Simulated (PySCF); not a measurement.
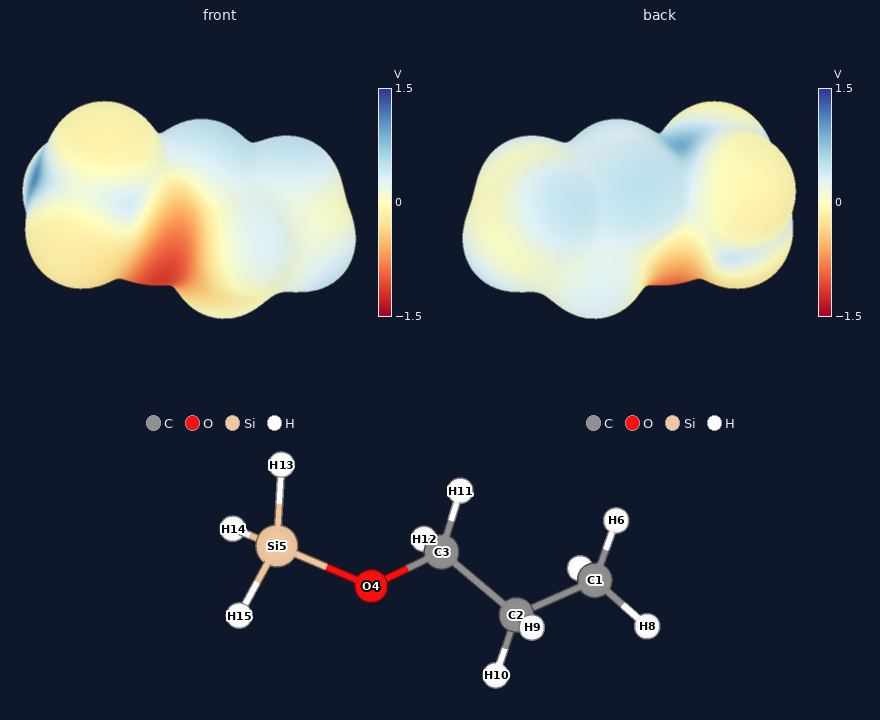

Figure. C$_{3}$H$_{10}$OSi. The electrostatic potential painted on the density surface at 0.001 e/bohr³, seen from the front and from behind; red is negative and blue positive. The bare structure is drawn below in the same view.

Geometry: GFN2-xTB.

All numbers below come from CAM-B3LYP/def2-SVPD, SCF density, gas phase in PySCF 2.14.0.

Input

```
{"job": {"kind": "uv", "xc": "CAM-B3LYP", "basis": "def2-SVPD", "nstates": 8, "ntriplets": 3}, "charge": 0, "multiplicity": 1}
C     -2.394308    -0.071972     0.577373
C     -1.146677     0.584625     0.000993
C      0.102425    -0.253418     0.257688
O      1.219977     0.386952    -0.283874
Si     2.772073    -0.067171    -0.289071
H     -2.297454    -0.201361     1.653124
H     -2.553454    -1.050193     0.129062
H     -3.269705     0.542362     0.382766
H     -0.999793     1.569855     0.447155
H     -1.257052     0.721752    -1.076375
H      0.245434    -0.393794     1.337156
H     -0.011691    -1.246695    -0.196298
H      3.292760    -0.215568     1.074934
H      2.953614    -1.355519    -0.967874
H      3.339436     1.058134    -1.011119
```

Launched as:

```sh
OMP_NUM_THREADS=1 python probes_run.py task.json out
```

### Where is the surface potential most negative and most positive?

The most negative region (about −1.1 V) lies over O4, the most positive (about +0.9 V) over Si5. O4 is a likely acceptor of a hydrogen bond.

### How polar is the molecule by this calculation?

Its dipole moment is 1.06 D.

Timing: the TDDFT CAM-B3LYP/def2-SVPD run behind this (15 atoms in its input) took 35 s on one thread of Arm Neoverse V1, with a peak memory of 0.82 GiB. The host was shared with other jobs, which can slow a run.
